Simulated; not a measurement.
# Bridging oxygens in 65SiO₂–28SrO–8Al₂O₃ (mol %) glass

A 65SiO₂–28SrO–8Al₂O₃ (mol %) glass at 3.10 g/cm³. 115 atoms were melted at 4000 K with the pair potential of Pedone and co-workers (2006) and cooled to 300 K at 20 K/ps. After that the atoms were relaxed with PBE in the fixed cell.

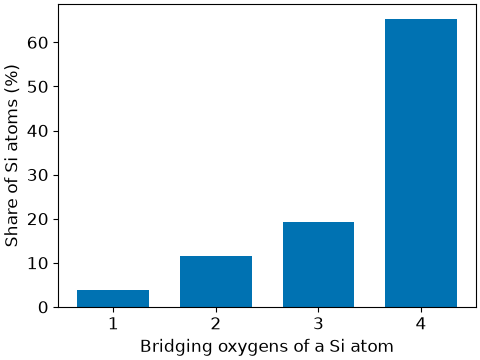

All 26 Si atoms have four oxygen neighbours. Bonds to Sr aren't counted here. An oxygen bridges where it is bound to two or more Si or Al atoms: 56 of the 72 oxygens do, 16 hang on one such atom. On average a Si atom has 3.46 bridging oxygens. Neighbouring units (each a Si or Al atom with its oxygens) share one corner each, never an edge.

Values given without a source come from calculations.

Cost of the run (relaxation of atoms, PBE, Sr11Al6Si26O72, 115 atoms, k-mesh 1×1×1, cutoff 420 eV): 3.9 min of wall time on 4 threads of Arm Neoverse V2, shared host.
